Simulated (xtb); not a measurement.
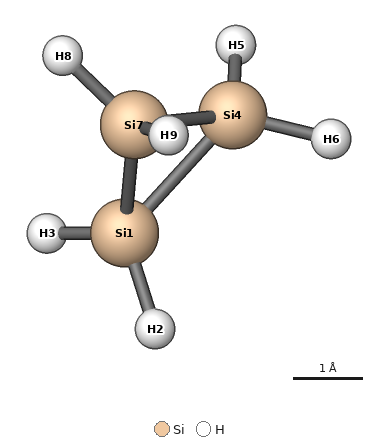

The structure as given in the input (ball-and-stick view, seen at a tilt; atoms are numbered from 1 in the order of the input).

## Geometry relaxation, with input and output: Si₃H₆ (part 1 of 3)

System: Si₃H₆ (cyclo-(SiH2)3).
Method: GFN1-xTB (xtb 6.7.1).

**Input (struc.xyz)**
```
9

Si    -1.17415     0.10680     0.73114
H     -2.19046    -1.00333     0.87705
H     -1.56927     1.25717     1.49405
Si     0.05317     0.30230    -1.26791
H      0.27346     1.58297    -1.96031
H     -0.36136    -0.51033    -2.44454
Si     1.06125    -0.44372     0.59500
H      2.09660     0.36481     1.26975
H      1.70011    -1.80600     0.62316
```

**File .CHRG**
```
0
```

**File .UHF**
```
0
```

**File detailed.inp**
```
$opt
   hessian=lindh
$end
```

Run as:
```bash
xtb struc.xyz --gfn1 --input detailed.inp -o normal > xtb.out
```

**Log**
```
* xtb version 6.7.1
   ID    Z sym.   atoms
    1   14 Si     1, 4, 7
    2    1 H      2, 3, 5, 6, 8, 9

           -------------------------------------------------
          |                Calculation Setup                |
           -------------------------------------------------

          program call               : xtb struc.xyz --gfn1 --input detailed.inp -o normal
          coordinate file            : struc.xyz
          omp threads                :                     1

########################################################################
[WARNING] Please study the warnings concerning your input carefully
-1- prog_main_parseArguments: The use of '--gfn1' is discouraged, please use '--gfn 1' next time
########################################################################

           -------------------------------------------------
          |                 G F N 1 - x T B                 |
           -------------------------------------------------

      * Hamiltonian:
        H0-scaling (s, p, d)           1.850000    2.250000    2.000000
        zeta-weighting                 0.000000
      * Dispersion:
        s8                             2.400000
        a1                             0.630000
        a2                             5.000000
        s9                             0.000000
      * Repulsion:
        kExp                           1.500000
        rExp                           1.000000
      * Coulomb:
        alpha                          2.000000
        third order                    atomic
        anisotropic                    false
      * Halogen bond correction:
        rad-scale                      1.300000
        damping                        0.440000

          ...................................................
          :                      SETUP                      :
          :.................................................:
          :  # basis functions                  42          :
          :  # atomic orbitals                  39          :
          :  # shells                           21          :
          :  # electrons                        18          :
          :  # halogen bonds                     0          :
          :  max. iterations                   250          :
          :  Hamiltonian                  GFN1-xTB          :
          :  restarted?                      false          :
          :  GBSA solvation                  false          :
          :  PC potential                    false          :
          :  electronic temp.          300.0000000     K    :
          :  accuracy                    1.0000000          :
          :  -> integral cutoff          0.2500000E+02      :
          :  -> integral neglect         0.1000000E-07      :
          :  -> SCF convergence          0.1000000E-05 Eh   :
          :  -> wf. convergence          0.2000000E-04 e    :
          :  Broyden damping             0.4000000          :
          :  net charge                          0          :
          :  unpaired electrons                  0          :
          ...................................................

 iter      E             dE          RMSdq      gap      omega  full diag
   1     -8.7542728 -0.875427E+01  0.512E+00    2.59       0.0  T
   2     -8.7737125 -0.194397E-01  0.289E+00    2.37       1.0  T
   3     -8.7746276 -0.915113E-03  0.536E-01    2.23       1.0  T
   4     -8.7751760 -0.548409E-03  0.307E-02    2.28       1.1  T
   5     -8.7751816 -0.564609E-05  0.107E-02    2.28       3.1  T
   6     -8.7751818 -0.148846E-06  0.273E-03    2.28      12.2  T
   7     -8.7751818 -0.338004E-07  0.354E-04    2.28      94.3  T
   8     -8.7751818 -0.360352E-09  0.408E-05    2.28     817.4  T
   9     -8.7751818 -0.178524E-11  0.328E-05    2.28    1015.2  T

   *** convergence criteria satisfied after 9 iterations ***

         #    Occupation            Energy/Eh            Energy/eV
      -------------------------------------------------------------
         1        2.0000           -0.6776833             -18.4407
       ...           ...                  ...                  ...
         3        2.0000           -0.6052114             -16.4686
         4        2.0000           -0.4909500             -13.3594
         5        2.0000           -0.4816996             -13.1077
         6        2.0000           -0.4786494             -13.0247
         7        2.0000           -0.4718913             -12.8408
         8        2.0000           -0.3989120             -10.8549
         9        2.0000           -0.3918894             -10.6639 (HOMO)
        10                         -0.3081415              -8.3850 (LUMO)
        11                         -0.2582707              -7.0279
        12                         -0.2459307              -6.6921
        13                         -0.2071939              -5.6380
        14                         -0.2027334              -5.5167
       ...                                ...                  ...
        39                          2.0366137              55.4191
      -------------------------------------------------------------
                  HL-Gap            0.0837479 Eh            2.2789 eV
             Fermi-level           -0.3500155 Eh           -9.5244 eV

 SCC (total)                   0 d,  0 h,  0 min,  0.019 sec
 SCC setup                      ...        0 min,  0.000 sec (  0.612%)
 Dispersion                     ...        0 min,  0.000 sec (  0.215%)
 classical contributions        ...        0 min,  0.000 sec (  0.100%)
 integral evaluation            ...        0 min,  0.004 sec ( 19.633%)
 iterations                     ...        0 min,  0.005 sec ( 26.833%)
 molecular gradient             ...        0 min,  0.010 sec ( 50.797%)
 printout                       ...        0 min,  0.000 sec (  1.586%)

         :::::::::::::::::::::::::::::::::::::::::::::::::::::
         ::                     SUMMARY                     ::
         :::::::::::::::::::::::::::::::::::::::::::::::::::::
         :: total energy              -8.694328363725 Eh    ::
         :: gradient norm              0.064005425121 Eh/a0 ::
         :: HOMO-LUMO gap              2.278896429225 eV    ::
         ::.................................................::
         :: SCC energy                -8.775181814954 Eh    ::
         :: -> electrostatic           0.008276324536 Eh    ::
         :: repulsion energy           0.084068866407 Eh    ::
         :: dispersion energy         -0.003215415179 Eh    ::
         :: halogen bond corr.         0.000000000000 Eh    ::
         :: add. restraining           0.000000000000 Eh    ::
         :: total charge               0.000000000000 e     ::
         :::::::::::::::::::::::::::::::::::::::::::::::::::::

      -----------------------------------------------------------
     |                   =====================                   |
     |                        A N C O P T                        |
     |                   =====================                   |
     |               Approximate Normal Coordinate               |
     |                Rational Function Optimizer                |
      -----------------------------------------------------------
      -----------------------------------------------------------
     |                   =====================                   |
     |                        A N C O P T                        |
     |                   =====================                   |
     |               Approximate Normal Coordinate               |
     |                Rational Function Optimizer                |
      -----------------------------------------------------------

          ...................................................
          :                      SETUP                      :
          :.................................................:
          :   optimization level            normal          :
          :   max. optcycles                   200          :
          :   ANC micro-cycles                  20          :
          :   degrees of freedom                21          :
          :.................................................:
          :   RF solver                   davidson          :
          :   write xtbopt.log                true          :
          :   linear?                        false          :
          :   energy convergence         0.5000000E-05 Eh   :
          :   grad. convergence          0.1000000E-02 Eh/α :
          :   maxmium RF displ.          1.0000000          :
          :   Hlow (freq-cutoff)         0.1000000E-01      :
          :   Hmax (freq-cutoff)         5.0000000          :
          :   S6 in model hess.         20.0000000          :
          ...................................................

generating ANC from exact Hessian ...
Using Lindh-Hessian (2007)
 Shifting diagonal of input Hessian by    3.7415658577842218E-003
 Lowest  eigenvalues of input Hessian
    0.000000    0.000000    0.000000    0.000000    0.000000    0.000000
    0.010000    0.011750    0.012813    0.013762    0.015367    0.021296
    0.027571    0.038126    0.040717    0.052926    0.055720    0.056009
 Highest eigenvalues
    0.504197    0.546477    0.602511    0.820443    0.894446    1.540476

........................................................................
.............................. CYCLE    1 ..............................
........................................................................

 iter      E             dE          RMSdq      gap      omega  full diag
   1     -8.7751818 -0.877518E+01  0.204E-06    2.28       0.0  T
   2     -8.7751818 -0.444089E-13  0.806E-07    2.28   41352.4  T
   3     -8.7751818 -0.888178E-14  0.330E-07    2.28  100000.0  T
     SCC iter.                  ...        0 min,  0.002 sec
     gradient                   ...        0 min,  0.007 sec
 * total energy  :    -8.6943284 Eh     change       -0.3353762E-11 Eh
   gradient norm :     0.0640053 Eh/α   predicted     0.0000000E+00 (-100.00%)
   displ. norm   :     0.2800573 α      lambda       -0.6707257E-02
   maximum displ.:     0.1474830 α      in ANC's #9, #7, #2, ...

........................................................................
.............................. CYCLE    2 ..............................
........................................................................

 iter      E             dE          RMSdq      gap      omega  full diag
   1     -8.7781063 -0.877811E+01  0.113E-01    2.31       0.0  T
   2     -8.7781910 -0.847247E-04  0.491E-02    2.31       1.0  T
   3     -8.7781959 -0.485420E-05  0.241E-02    2.31       1.4  T
   4     -8.7781966 -0.698150E-06  0.352E-03    2.31       9.5  T
   5     -8.7781966 -0.276381E-07  0.677E-04    2.31      49.3  T
   6     -8.7781966 -0.513296E-10  0.123E-04    2.31     271.7  T
   7     -8.7781966 -0.178844E-10  0.276E-05    2.31    1209.0  T
     SCC iter.                  ...        0 min,  0.003 sec
     gradient                   ...        0 min,  0.007 sec
 * total energy  :    -8.6991162 Eh     change       -0.4787877E-02 Eh
   gradient norm :     0.0363311 Eh/α   predicted    -0.3616658E-02 ( -24.46%)
   displ. norm   :     0.1886551 α      lambda       -0.2898448E-02
   maximum displ.:     0.1054699 α      in ANC's #7, #9, #11, ...

........................................................................
.............................. CYCLE    3 ..............................
........................................................................

 iter      E             dE          RMSdq      gap      omega  full diag
   1     -8.7776241 -0.877762E+01  0.781E-02    2.33       0.0  T
   2     -8.7776710 -0.469117E-04  0.338E-02    2.33       1.0  T
   3     -8.7776738 -0.276325E-05  0.168E-02    2.34       2.0  T
   4     -8.7776741 -0.276403E-06  0.338E-03    2.34       9.9  T
   5     -8.7776741 -0.121448E-07  0.580E-04    2.34      57.5  T
   6     -8.7776741 -0.197421E-09  0.618E-05    2.34     539.4  T
   7     -8.7776741 -0.900258E-11  0.106E-05    2.34    3135.9  T
     SCC iter.                  ...        0 min,  0.004 sec
     gradient                   ...        0 min,  0.010 sec
 * total energy  :    -8.7008074 Eh     change       -0.1691112E-02 Eh
   gradient norm :     0.0132035 Eh/α   predicted    -0.1500804E-02 ( -11.25%)
   displ. norm   :     0.0732347 α      lambda       -0.4401538E-03
   maximum displ.:     0.0433345 α      in ANC's #11, #5, #7, ...

........................................................................
.............................. CYCLE    4 ..............................
........................................................................

 iter      E             dE          RMSdq      gap      omega  full diag
   1     -8.7758286 -0.877583E+01  0.360E-02    2.36       0.0  T
   2     -8.7758292 -0.608766E-06  0.192E-02    2.36       1.7  T
   3     -8.7758292 -0.473904E-07  0.339E-03    2.36       9.8  T
   4     -8.7758293 -0.311768E-07  0.146E-03    2.36      22.8  T
   5     -8.7758293 -0.144337E-08  0.313E-04    2.36     106.6  T
   6     -8.7758293 -0.129198E-09  0.285E-05    2.36    1168.3  T
   7     -8.7758293 -0.410338E-12  0.356E-06    2.36    9374.0  T
     SCC iter.                  ...        0 min,  0.004 sec
     gradient                   ...        0 min,  0.010 sec
 * total energy  :    -8.7011089 Eh     change       -0.3015376E-03 Eh
   gradient norm :     0.0061991 Eh/α   predicted    -0.2212557E-03 ( -26.62%)
   displ. norm   :     0.0607176 α      lambda       -0.1650771E-03
   maximum displ.:     0.0258375 α      in ANC's #2, #1, #5, ...

........................................................................
.............................. CYCLE    5 ..............................
........................................................................
```

Run time: the xtb run behind this (9 atoms in its input) took 0.38 s of wall time on one thread of Intel Xeon at 2.5 GHz (Skylake/Cascade Lake). The host was shared, so the time is rough.
